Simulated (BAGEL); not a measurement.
**LiH (SMILES [LiH]): FCI/3-21G (density fitting with qzvpp-jkfit)**

What is the energy change on altering one bond length of LiH at FCI/3-21G (density fitting with qzvpp-jkfit)? 

The calculation is run with BAGEL 1.2.2.

10 further runs of the same task are left out: 10 set aside as unsound or not needed.

### 1 Starting point

The species is LiH (2 atoms), meant as a singlet with charge 0. As SMILES, `[LiH]`. Geometry: the measured bond length.

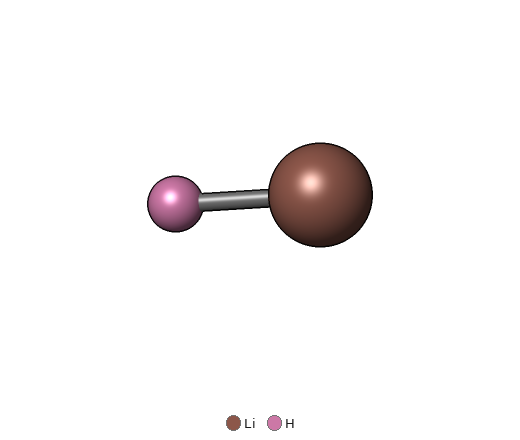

The structure, seen from a chosen angle (lithium brown, hydrogen pink).

### 2 A single-point energy at FCI/3-21G (density fitting with qzvpp-jkfit)

input.json reads:

```json
{ "bagel" : [

{
  "title" : "molecule",
  "basis" : "3-21g",
  "df_basis" : "qzvpp-jkfit",
  "angstrom" : true,
  "geometry" : [
    { "atom" : "Li", "xyz" : [       0.000000,       0.000000,       0.000000 ] },
    { "atom" : "H", "xyz" : [       0.000000,       0.000000,       1.595700 ] }
  ]
},

{ "title" : "hf" },

{ "title" : "fci", "nstate" : 1 }

]}
```

Started as:

```
$ BAGEL_NUM_THREADS=1 BAGEL input.json > input.out
```

The log of the run:

```text
* using 1 threads per process

  ===============================================================
  ===============================================================

  *** Geometry ***

  { "atom" : "Li", "xyz" : [      0.000000,      0.000000,      0.000000 ] },
  { "atom" : "H", "xyz" : [      0.000000,      0.000000,      3.015436 ] },

  Number of auxiliary basis functions:       69

  Since a DF basis is specified, we compute 2- and 3-index integrals:
    o Being stored without compression. Storage requirement is 0.000 GB

  Number of basis functions:       11
  Number of electrons      :        4

    * METHOD: MOLECULE                             0.01

  *** RHF ***

  === Nuclear Repulsion ===
     0.9948810127

      * DIIS with orbital gradients will be used.

  === RHF iteration (3-21g) ===
      0         -7.91898474          0.02085771           0.00
      1         -7.92926956          0.00250567           0.00
      2         -7.92961345          0.00026934           0.00
      3         -7.92962180          0.00003490           0.00
      4         -7.92962186          0.00000762           0.00
      5         -7.92962186          0.00000117           0.00
      6         -7.92962186          0.00000010           0.00
      7         -7.92962186          0.00000001           0.00
    * SCF iteration converged.

    * Permanent dipole moment:
           (   -0.000000,    -0.000000,     2.319073) a.u.

    * METHOD: HF                                   0.02

  ---------------------------
        FCI calculation
  ---------------------------

  Performs exactly the same way as Knowles & Handy 1984 CPL

  o alpha-beta strings
      length:           110
  o size of the space
      determinant space:  3025
      spin-adapted space: 1210

  o single displacement lists (alpha)
      length:          1100
  o single displacement lists (beta)
      length:          1100
 Constructing space of all determinants that can formed by removing 1 electron from 2 alpha and 2 beta electrons.

 Space is made up of 4 determinants.
  o forming links

     guess   0:   closed 11.........          open ...........

  === FCI iteration ===

      0  0        -7.92962186     2.89e-03      0.00
      1  0        -7.94764414     4.78e-04      0.00
      2  0        -7.94860042     1.79e-04      0.00
      3  0        -7.94872817     6.71e-05      0.00
      4  0        -7.94874266     1.72e-05      0.00
      5  0        -7.94874372     4.45e-06      0.00
      6  0        -7.94874378     9.50e-07      0.00
      7  0        -7.94874378     2.02e-07      0.00
      8  0        -7.94874378     2.40e-08      0.00
      9  0        -7.94874378     5.32e-09      0.00
     10  0        -7.94874378     1.21e-09      0.00
     11  0        -7.94874378     1.53e-10      0.00
     12  0 *      -7.94874378     2.05e-11      0.00

     * ci vector, state   0, <S^2> = -0.0000
       22.........     0.9871618605
       2........2.    -0.0699218809
       2....2.....    -0.0571332490

    * METHOD: FCI                                  0.02

  ===============================================================
```

Run time: 0.2 s. Hardware: 1 thread of Arm Neoverse V2, shared host.

### 3 The distorted shape, same level

calc.json reads:

```json
{ "bagel": [

{
  "title": "molecule",
  "basis": "3-21g",
  "df_basis": "qzvpp-jkfit",
  "angstrom": true,
  "geometry": [
    { "atom": "Li", "xyz": [       0.000000,       0.000000,      -1.276600 ] },
    { "atom": "H", "xyz": [       0.000000,       0.000000,       1.595700 ] }
  ]
},

{ "title": "hf" },

{ "title": "fci", "nstate": 1 }

]}
```

Started as:

```
$ BAGEL_NUM_THREADS=1 BAGEL calc.json > calc.out
```

The log of the run:

```text
* using 1 threads per process

  ===============================================================
  ===============================================================

  *** Geometry ***

  { "atom" : "Li", "xyz" : [      0.000000,      0.000000,     -2.412424 ] },
  { "atom" : "H", "xyz" : [      0.000000,      0.000000,      3.015436 ] },

  Number of auxiliary basis functions:       69

  Since a DF basis is specified, we compute 2- and 3-index integrals:
    o Being stored without compression. Storage requirement is 0.000 GB

  Number of basis functions:       11
  Number of electrons      :        4

    * METHOD: MOLECULE                             0.01

  *** RHF ***

  === Nuclear Repulsion ===
     0.5527039766

      * DIIS with orbital gradients will be used.

  === RHF iteration (3-21g) ===
      0         -7.84108202          0.02606312           0.00
      1         -7.86473959          0.00247660           0.00
      2         -7.86514469          0.00070331           0.00
      3         -7.86518411          0.00019666           0.00
      4         -7.86518710          0.00002051           0.00
      5         -7.86518715          0.00000250           0.00
      6         -7.86518715          0.00000014           0.00
      7         -7.86518715          0.00000004           0.00
      8         -7.86518715          0.00000000           0.00
    * SCF iteration converged.

    * Permanent dipole moment:
           (   -0.000000,    -0.000000,     3.487076) a.u.

    * METHOD: HF                                   0.02

  ---------------------------
        FCI calculation
  ---------------------------

  Performs exactly the same way as Knowles & Handy 1984 CPL

  o alpha-beta strings
      length:           110
  o size of the space
      determinant space:  3025
      spin-adapted space: 1210

  o single displacement lists (alpha)
      length:          1100
  o single displacement lists (beta)
      length:          1100
 Constructing space of all determinants that can formed by removing 1 electron from 2 alpha and 2 beta electrons.

 Space is made up of 4 determinants.
  o forming links

     guess   0:   closed 11.........          open ...........

  === FCI iteration ===

      0  0        -7.86518715     2.83e-03      0.00
      1  0        -7.89571781     1.13e-03      0.00
      2  0        -7.90170942     5.99e-04      0.00
      3  0        -7.90302362     2.96e-04      0.00
      4  0        -7.90367229     1.87e-04      0.00
      5  0        -7.90377098     3.51e-05      0.00
      6  0        -7.90377695     1.21e-05      0.00
      7  0        -7.90377765     3.39e-06      0.00
      8  0        -7.90377768     6.82e-07      0.00
      9  0        -7.90377768     7.55e-08      0.00
     10  0        -7.90377768     1.35e-08      0.00
     11  0        -7.90377768     5.17e-09      0.00
     12  0        -7.90377768     1.41e-09      0.00
     13  0        -7.90377768     1.67e-10      0.00
     14  0 *      -7.90377768     1.57e-11      0.00

     * ci vector, state   0, <S^2> = -0.0000
       22.........    -0.9165477717
       2ab........     0.1538665281
       2ba........     0.1538665281
       2....2.....     0.1457562899
       2.b..a.....     0.1348088290
       2.a..b.....     0.1348088290
       2.2........     0.1126038590
       2....ba....     0.0677016768
       2....ab....     0.0677016768
       2.b...a....     0.0655845136
       2.a...b....     0.0655845136
       2....b...a.    -0.0522266960
       2....a...b.    -0.0522266960

    * METHOD: FCI                                  0.02

  ===============================================================
```

Wall time 0.2 s (1 thread of Arm Neoverse V2, shared host).

### 4 Outcome

Level: FCI/3-21G (density fitting with qzvpp-jkfit).

```
                                                          quantity        value
                                         first shape: total energy  -7.94874 Eh
                                     distorted shape: total energy  -7.90378 Eh
energy change with the Li1–H2 bond stretched from 1.596 to 2.872 Å     1.224 eV
```

What this shows: With the Li1–H2 bond stretched from 1.596 to 2.872 Å the energy rises by 1.22 eV (28 kcal/mol). The first shape isn't relaxed at this level, so the change isn't measured from a minimum.
